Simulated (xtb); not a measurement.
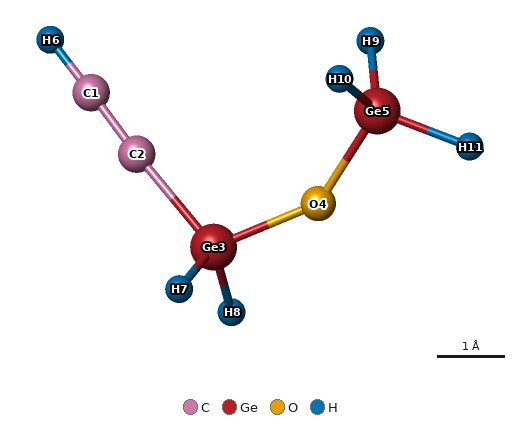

Fig. 1: The input geometry (ball-and-stick view, seen at a tilt; atoms are numbered from 1 in the order of the input). Sticks mark near contacts. Bond lengths as drawn: C–C 1.20 Å, C–Ge 1.90 Å, C–H 1.05 Å, Ge–H 1.50 Å and Ge–O 1.74 to 1.75 Å.

Run report: C₂H₆Ge₂O, frequency calculation (part 1 of 2)

System: C₂H₆Ge₂O, SMILES C#[C][GeH2][O][GeH3].
Method: GFN2-xTB (xtb 6.7.1 later snapshot).

The geometry was optimised with GFN2-xTB.

**Output**
```
* xtb version 6.7.1
   ID    Z sym.   atoms
    1    6 C      1, 2
    2   32 Ge     3, 5
    3    8 O      4
    4    1 H      6-11

           -------------------------------------------------
          |                Calculation Setup                |
           -------------------------------------------------

          program call               : xtb struc.xyz --chrg 0 --hess -I xcontrol
          coordinate file            : struc.xyz
          omp threads                :                     1

           -------------------------------------------------
          |                 G F N 2 - x T B                 |
           -------------------------------------------------

      * Hamiltonian:
        H0-scaling (s, p, d)           1.850000    2.230000    2.230000
        zeta-weighting                 0.500000
      * Dispersion:
        s8                             2.700000
        a1                             0.520000
        a2                             5.000000
        s9                             5.000000
      * Repulsion:
        kExp                           1.500000    1.000000
        rExp                           1.000000
      * Coulomb:
        alpha                          2.000000
        third order                    shell-resolved
        anisotropic                    true
        a3                             3.000000
        a5                             4.000000
        cn-shift                       1.200000
        cn-exp                         4.000000
        max-rad                        5.000000

          ...................................................
          :                      SETUP                      :
          :.................................................:
          :  # basis functions                  38          :
          :  # atomic orbitals                  36          :
          :  # shells                           18          :
          :  # electrons                        28          :
          :  max. iterations                   250          :
          :  Hamiltonian                  GFN2-xTB          :
          :  restarted?                      false          :
          :  GBSA solvation                  false          :
          :  PC potential                    false          :
          :  electronic temp.          300.0000000     K    :
          :  accuracy                    1.0000000          :
          :  -> integral cutoff          0.2500000E+02      :
          :  -> integral neglect         0.1000000E-07      :
          :  -> SCF convergence          0.1000000E-05 Eh   :
          :  -> wf. convergence          0.1000000E-03 e    :
          :  Broyden damping             0.4000000          :
          :  net charge                          0          :
          :  unpaired electrons                  0          :
          ...................................................

 iter      E             dE          RMSdq      gap      omega  full diag
   1    -15.2074237 -0.152074E+02  0.134E+01    4.52       0.0  T
   2    -15.2218482 -0.144245E-01  0.817E+00    5.46       1.0  T
   3    -15.2200360  0.181212E-02  0.657E+00    5.57       1.0  T
   4    -15.3694759 -0.149440E+00  0.234E+00    5.72       1.0  T
   5    -15.3839958 -0.145199E-01  0.979E-01    5.74       1.0  T
   6    -15.3901444 -0.614853E-02  0.331E-01    5.73       1.0  T
   7    -15.3908270 -0.682682E-03  0.147E-01    5.75       1.0  T
   8    -15.3908568 -0.298070E-04  0.675E-02    5.75       1.0  T
   9    -15.3908585 -0.170478E-05  0.148E-02    5.75       2.0  T
  10    -15.3908584  0.166198E-06  0.825E-03    5.75       3.7  T
  11    -15.3908586 -0.203125E-06  0.170E-03    5.75      17.7  T
  12    -15.3908586 -0.164349E-08  0.936E-04    5.75      32.2  T
  13    -15.3908586 -0.495600E-09  0.217E-04    5.75     139.3  T

   *** convergence criteria satisfied after 13 iterations ***

         #    Occupation            Energy/Eh            Energy/eV
      -------------------------------------------------------------
         1        2.0000           -0.6809893             -18.5307
       ...           ...                  ...                  ...
         8        2.0000           -0.4840333             -13.1712
         9        2.0000           -0.4503770             -12.2554
        10        2.0000           -0.4458695             -12.1327
        11        2.0000           -0.4362340             -11.8705
        12        2.0000           -0.4336863             -11.8012
        13        2.0000           -0.4253769             -11.5751
        14        2.0000           -0.4199126             -11.4264 (HOMO)
        15                         -0.2085257              -5.6743 (LUMO)
        16                         -0.2042143              -5.5570
        17                         -0.1448497              -3.9416
        18                         -0.1166491              -3.1742
        19                         -0.1136298              -3.0920
       ...                                ...                  ...
        36                          1.3114216              35.6856
      -------------------------------------------------------------
                  HL-Gap            0.2113868 Eh            5.7521 eV
             Fermi-level           -0.3142192 Eh           -8.5503 eV

 SCC (total)                   0 d,  0 h,  0 min,  0.010 sec
 SCC setup                      ...        0 min,  0.000 sec (  0.940%)
 Dispersion                     ...        0 min,  0.000 sec (  0.585%)
 classical contributions        ...        0 min,  0.000 sec (  0.111%)
 integral evaluation            ...        0 min,  0.001 sec ( 12.556%)
 iterations                     ...        0 min,  0.006 sec ( 58.226%)
 molecular gradient             ...        0 min,  0.003 sec ( 26.469%)
 printout                       ...        0 min,  0.000 sec (  0.949%)

         :::::::::::::::::::::::::::::::::::::::::::::::::::::
         ::                     SUMMARY                     ::
         :::::::::::::::::::::::::::::::::::::::::::::::::::::
         :: total energy             -15.208112531721 Eh    ::
         :: gradient norm              0.000071675929 Eh/a0 ::
         :: HOMO-LUMO gap              5.752128434270 eV    ::
         ::.................................................::
         :: SCC energy               -15.390843196144 Eh    ::
         :: -> isotropic ES            0.017742845283 Eh    ::
         :: -> anisotropic ES         -0.003657243778 Eh    ::
         :: -> anisotropic XC          0.009603623550 Eh    ::
         :: -> dispersion             -0.006981372574 Eh    ::
         :: repulsion energy           0.182730664422 Eh    ::
         :: add. restraining           0.000000000000 Eh    ::
         :: total charge              -0.000000000000 e     ::
         :::::::::::::::::::::::::::::::::::::::::::::::::::::

           -------------------------------------------------
          |                Numerical Hessian                |
           -------------------------------------------------
step length          :   0.00500
SCC accuracy         :   0.05000
Hessian scale factor :   1.00000
frozen atoms in %    :   0.00000    0
RMS gradient         :   0.00007
estimated CPU  time      0.01 min

writing file <hessian>, containing the non-mass-weighted Hessian matrix in atomic units (Eₕ/Bohr²).

 projected vibrational frequencies (cm⁻¹)
eigval :       -0.00    -0.00    -0.00    -0.00     0.00     0.00
eigval :       16.74    37.33    65.12   127.64   191.44   286.68
eigval :      323.95   485.84   506.80   580.37   595.39   611.31
eigval :      636.23   678.17   679.62   737.77   786.34   796.52
eigval :      800.75   812.93  1926.19  1932.69  1986.00  2003.14
eigval :     2034.30  2179.89  3337.60
           -------------------------------------------------
          |                Property Printout                |
           -------------------------------------------------

    * Orbital Energies and Occupations

         #    Occupation            Energy/Eh            Energy/eV
      -------------------------------------------------------------
         1        2.0000           -0.6809892             -18.5307
         2        2.0000           -0.6583546             -17.9147
         3        2.0000           -0.6186914             -16.8355
         4        2.0000           -0.5964086             -16.2291
         5        2.0000           -0.5288121             -14.3897
         6        2.0000           -0.4890976             -13.3090
         7        2.0000           -0.4865547             -13.2398
         8        2.0000           -0.4840330             -13.1712
         9        2.0000           -0.4503768             -12.2554
        10        2.0000           -0.4458693             -12.1327
        11        2.0000           -0.4362335             -11.8705
        12        2.0000           -0.4336858             -11.8012
        13        2.0000           -0.4253765             -11.5751
        14        2.0000           -0.4199124             -11.4264 (HOMO)
        15                         -0.2085255              -5.6743 (LUMO)
        16                         -0.2042140              -5.5569
        17                         -0.1448492              -3.9415
        18                         -0.1166487              -3.1742
        19                         -0.1136293              -3.0920
        20                         -0.1018724              -2.7721
        21                         -0.0870037              -2.3675
        22                         -0.0586098              -1.5949
        23                         -0.0174134              -0.4738
        24                          0.0365347               0.9942
        25                          0.0513726               1.3979
       ...                                ...                  ...
        36                          1.3114222              35.6856
      -------------------------------------------------------------
                  HL-Gap            0.2113869 Eh            5.7521 eV
             Fermi-level           -0.3142189 Eh           -8.5503 eV

     #   Z          covCN         q      C6AA      α(0)
     1   6          1.911    -0.068    32.964     9.272
     2   6          1.876    -0.060    32.743     9.242
     3  32          3.614     0.252   167.116    23.236
     4   8          1.562    -0.405    21.014     6.185
     5  32          3.656     0.226   167.387    23.240
     6   1          0.928     0.091     1.870     2.138
     7   1          0.937    -0.004     3.121     2.762
     8   1          0.938     0.002     3.022     2.718
     9   1          0.938    -0.013     3.283     2.833
    10   1          0.937    -0.015     3.329     2.853
    11   1          0.939    -0.005     3.150     2.775

 Mol. C6AA /au·bohr⁶  :       2701.571491
 Mol. C8AA /au·bohr⁸  :     133221.868436
 Mol. α(0) /au        :         87.253579

Wiberg/Mayer (AO) data.
largest (>0.10) Wiberg bond orders for each atom

 ---------------------------------------------------------------------------
     #   Z sym  total        # sym  WBO       # sym  WBO       # sym  WBO
 ---------------------------------------------------------------------------
     1   6      3.973 --     2      2.891     6      0.961
     2   6      3.960 --     1      2.891     3      0.906
     3  32      3.699 --     4      1.045     2      0.906     8      0.816
                             7      0.816
     4   8      2.375 --     5      1.090     3      1.045
     5  32      3.604 --     4      1.090    10      0.833     9      0.833
                            11      0.831
     6   1      0.992 --     1      0.961
     7   1      1.000 --     3      0.816
     8   1      1.000 --     3      0.816
     9   1      1.000 --     5      0.833
    10   1      1.000 --     5      0.833
    11   1      0.999 --     5      0.831
```

The xtb run behind this (11 atoms in its input) needed 0.58 s of wall time on one thread of Arm Neoverse N1. The command was `xtb struc.xyz --chrg 0 --hess -I xcontrol | tee xtb.out`. The host was shared with other jobs.
